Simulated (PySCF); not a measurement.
# NMR shielding calculation of C6H4F3N

C6H4F3N (2-(trifluoromethyl)pyridine), SMILES FC(F)(F)c1ccccn1, computed with GIAO B3LYP/def2-SVPD NMR shielding, non-relativistic, gas phase (PySCF 2.14.0).

The geometry comes from this level: GFN2-xTB. It belongs to a series of runs on one base structure; here: B3LYP/def2-SVPD; damp 0.1. Figures and captions count atoms from 1; the log counts them from 0 in places.

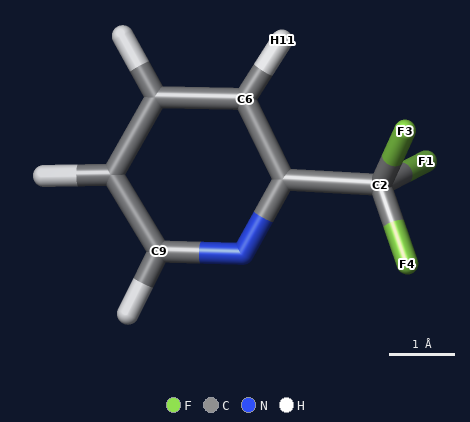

**Figure 1.** The input geometry (stick view, seen at a tilt; atoms are numbered from 1 in the order of the input). Bond lengths as drawn: C–C 1.39 to 1.51 Å, C–F 1.33 to 1.35 Å, C–H 1.08 Å and C–N 1.32 Å.

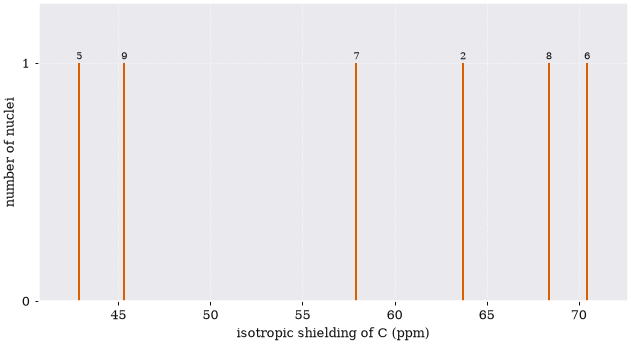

**Figure 2.** Isotropic shieldings of the carbon nuclei in this fixed geometry, labelled by atom number; shielding grows to the right, so chemical shift grows to the left. The least shielded is C5 (42.9 ppm), the most shielded C6 (70.5 ppm).

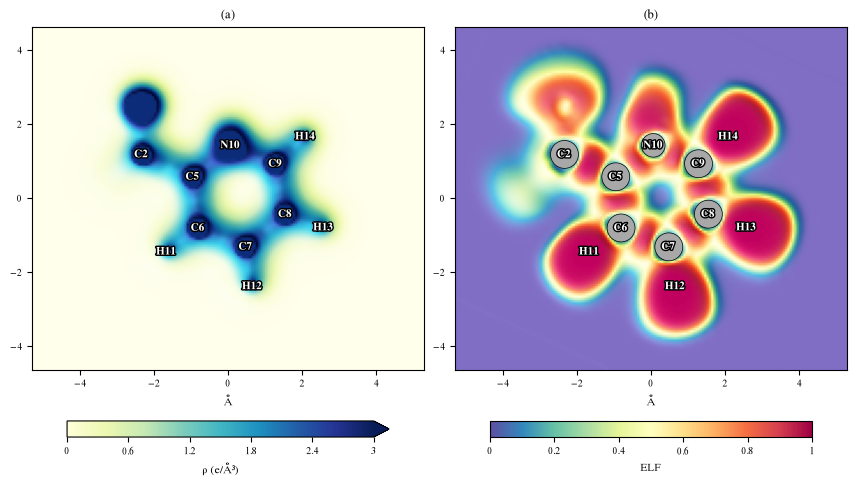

**Figure 3.** (a) total electron density; (b) electron localisation function on the plane of atoms C5, C6 and H11. Grey discs, where drawn, cover atomic cores. Atoms in the plane: C, N and H. C–C (1.39 Å): ρ at the midpoint is about 2.1 e/Å³; the ELF peaks at about 0.95 between the atoms (localised, shared-pair bonding). C–C (1.51 Å): ρ is about 1.8 e/Å³ halfway; the ELF peaks at about 1 between the atoms, which marks a covalent bond.

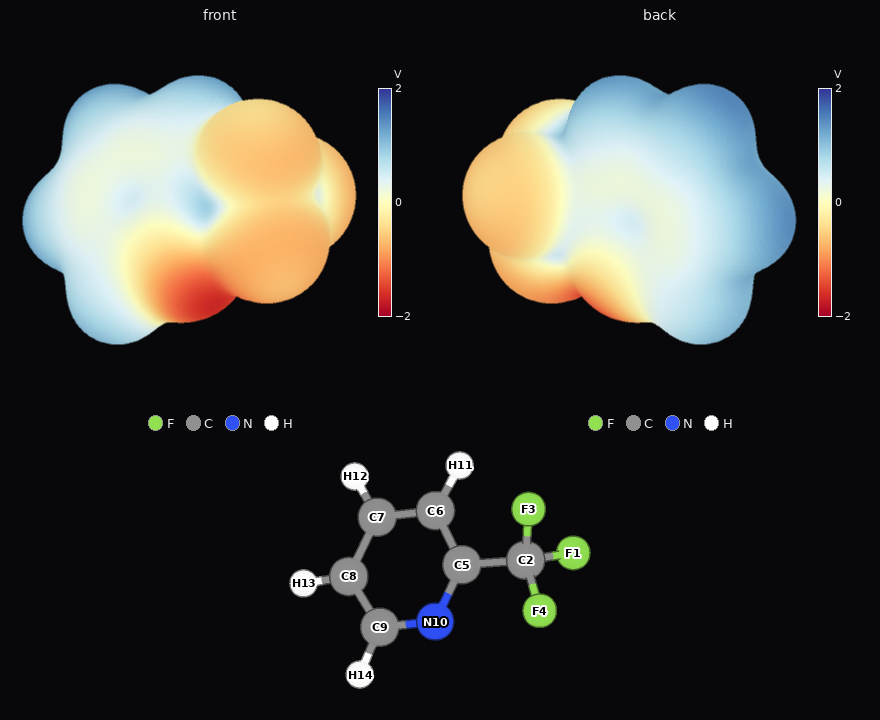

**Figure 4.** The electrostatic potential painted on the density surface at 0.002 e/bohr³, seen at a tilt and from behind; the colour scale runs from red (negative) to blue (positive). The bare structure is drawn below in the same view.

The input that produced these results follows, with the program's output.

Input file:
```
{"job": {"kind": "nmr", "xc": "B3LYP", "basis": "def2-SVPD", "pop": false, "scf": {"damp": 0.1}}, "charge": 0, "multiplicity": 1}
F      2.635370     0.115788    -1.269152
C      2.176331    -0.090276    -0.018982
F      2.671750     0.918105     0.723784
F      2.741245    -1.210727     0.422284
C      0.665702    -0.115926     0.016710
C     -0.041716     1.068267    -0.147106
C     -1.426168     0.995382    -0.122113
C     -2.027836    -0.239477     0.060577
C     -1.217106    -1.356551     0.210209
N      0.101081    -1.298338     0.188130
H      0.477049     2.003814    -0.284050
H     -2.021234     1.888081    -0.243035
H     -3.101636    -0.335167     0.086621
H     -1.633511    -2.343446     0.353955
```

The first line tells a small driver script what to run in PySCF; the rest is the geometry in Å.

Launched with:
```bash
OMP_NUM_THREADS=1 python <driver script> task.json out
```

The program's output:
```
damping 0.10 in the first 6 cycles
final grid: 134544 points
cycle   1  E = -584.7779348685  dE =  1.805e+00  |g| = 8.975e-01  |ddm| = 9.640e+00
cycle   2  E = -584.6827244155  dE =  9.521e-02  |g| = 1.200e+00  |ddm| = 3.187e+00
cycle   3  E = -584.5393536031  dE =  1.434e-01  |g| = 1.453e+00  |ddm| = 3.574e+00
cycle   4  E = -584.0649395841  dE =  4.744e-01  |g| = 2.206e+00  |ddm| = 5.348e+00
cycle   5  E = -583.3529956831  dE =  7.119e-01  |g| = 2.709e+00  |ddm| = 7.657e+00
cycle   6  E = -574.8515333644  dE =  8.501e+00  |g| = 6.944e+00  |ddm| = 1.854e+01
cycle   7  E = -545.0291363052  dE =  2.982e+01  |g| = 9.246e+00  |ddm| = 6.594e+01
cycle   8  E = -563.9848449594  dE = -1.896e+01  |g| = 6.257e+00  |ddm| = 8.086e+01
cycle   9  E = -581.8647188946  dE = -1.788e+01  |g| = 2.965e+00  |ddm| = 5.095e+01
cycle  10  E = -584.2955326102  dE = -2.431e+00  |g| = 1.788e+00  |ddm| = 7.473e+00
cycle  11  E = -584.8543901267  dE = -5.589e-01  |g| = 6.227e-01  |ddm| = 3.499e+00
cycle  12  E = -584.9203039332  dE = -6.591e-02  |g| = 1.706e-01  |ddm| = 1.570e+00
cycle  13  E = -584.9247475489  dE = -4.444e-03  |g| = 7.866e-02  |ddm| = 8.583e-01
cycle  14  E = -584.9257545200  dE = -1.007e-03  |g| = 3.198e-02  |ddm| = 3.220e-01
cycle  15  E = -584.9259855992  dE = -2.311e-04  |g| = 1.060e-02  |ddm| = 1.288e-01
cycle  16  E = -584.9260106516  dE = -2.505e-05  |g| = 4.255e-03  |ddm| = 3.910e-02
cycle  17  E = -584.9260146322  dE = -3.981e-06  |g| = 1.341e-03  |ddm| = 1.404e-02
cycle  18  E = -584.9260150017  dE = -3.695e-07  |g| = 3.787e-04  |ddm| = 3.321e-03
cycle  19  E = -584.9260150156  dE = -1.392e-08  |g| = 2.311e-04  |ddm| = 9.941e-04
cycle  20  E = -584.9260150299  dE = -1.427e-08  |g| = 2.369e-05  |ddm| = 5.712e-04
cycle  21  E = -584.9260150300  dE = -1.041e-10  |g| = 9.997e-06  |ddm| = 7.203e-05
converged SCF energy = -584.9260150300

GIAO shielding tensors (ppm)
atom      isotropic    diamagn.    paramagn.     s11        s22        s33       span
  0 F      254.133     463.512    -209.379    176.328    246.732    339.338    163.009
  1 C       63.715     245.815    -182.100     54.913     60.507     75.724     20.811
  2 F      264.179     463.249    -199.071    193.244    251.010    348.281    155.037
  3 F      280.196     457.930    -177.734    210.334    291.384    338.871    128.538
  4 C       42.872     289.309    -246.438    -51.951     37.245    143.320    195.271
  5 C       70.451     273.178    -202.727    -31.803     57.374    185.780    217.583
  6 C       57.928     298.523    -240.595    -48.786     33.164    189.406    238.192
  7 C       68.376     280.999    -212.623    -36.618     58.673    183.072    219.690
  8 C       45.319     253.243    -207.924    -52.419     33.820    154.557    206.976
  9 N      -57.804     247.245    -305.048   -348.867   -127.233    302.689    651.556
 10 H       24.017      34.846     -10.830     20.602     21.765     29.682      9.080
 11 H       24.014      20.924       3.089     21.077     23.324     27.639      6.562
 12 H       24.424      32.833      -8.410     21.893     23.445     27.933      6.041
 13 H       22.975      32.628      -9.652     18.779     23.216     26.931      8.152
```

Key numbers:

```json
{"quantity": "outcome", "value": "converged"}
{"quantity": "total energy", "value": "−584.926015 hartree"}
{"quantity": "HOMO", "value": "−7.86 eV"}
{"quantity": "LUMO", "value": "−1.70 eV"}
{"quantity": "dipole moment", "value": "4.45 D"}
{"quantity": "isotropic shielding, F", "value": "254.1 to 280.2 ppm"}
{"quantity": "isotropic shielding, C", "value": "42.9 to 70.5 ppm"}
{"quantity": "isotropic shielding, N", "value": "−57.8 ppm"}
{"quantity": "isotropic shielding, H", "value": "23.0 to 24.4 ppm"}
{"quantity": "hardware", "value": "1 CPU thread, shared host"}
{"quantity": "wall time", "value": "56 s"}
{"quantity": "peak memory", "value": "0.88 GiB"}
```

Notes:

Settings chosen away from the usual ones: B3LYP/def2-SVPD; damp 0.1.

Hardware: one thread of Arm Neoverse V2. The machine was shared with other jobs.
